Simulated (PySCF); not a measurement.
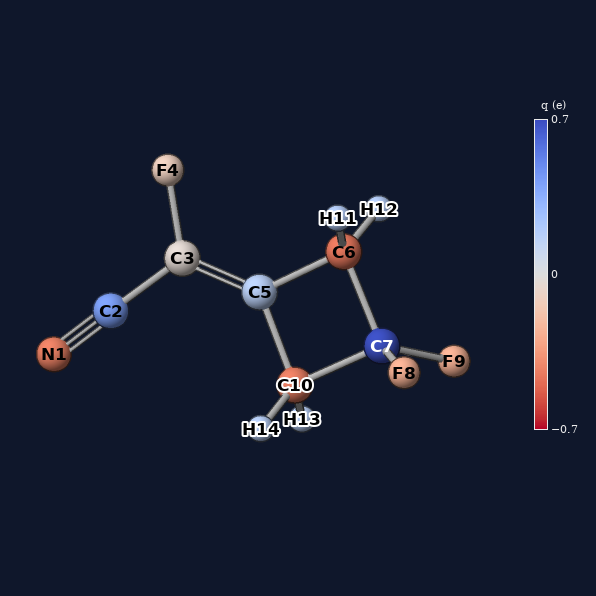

Atoms are coloured by their ESP-fitted charges. Computed geometry: GFN2-xTB optimisation. No frequency run is at hand to confirm it as a minimum. Level of theory: PBE0/pcSseg-1, gas phase (PySCF 2.14.0).

List the ESP-fitted charges.

```
atom  value (e)
  N1      −0.42
  C2       0.41
  C3      −0.04
  F4      −0.10
  C5       0.16
  C6      −0.45
  C7       0.68
  F8      −0.26
  F9      −0.26
 C10      −0.43
 H11       0.18
 H12       0.18
 H13       0.17
 H14       0.17
```

The PBE0/pcSseg-1 NMR shielding run behind this (14 atoms in its input) took 38 s (wall time) on one thread of Intel Xeon Platinum 8488C, with a peak memory of 0.92 GiB. The host was shared with other jobs, which can slow a run.
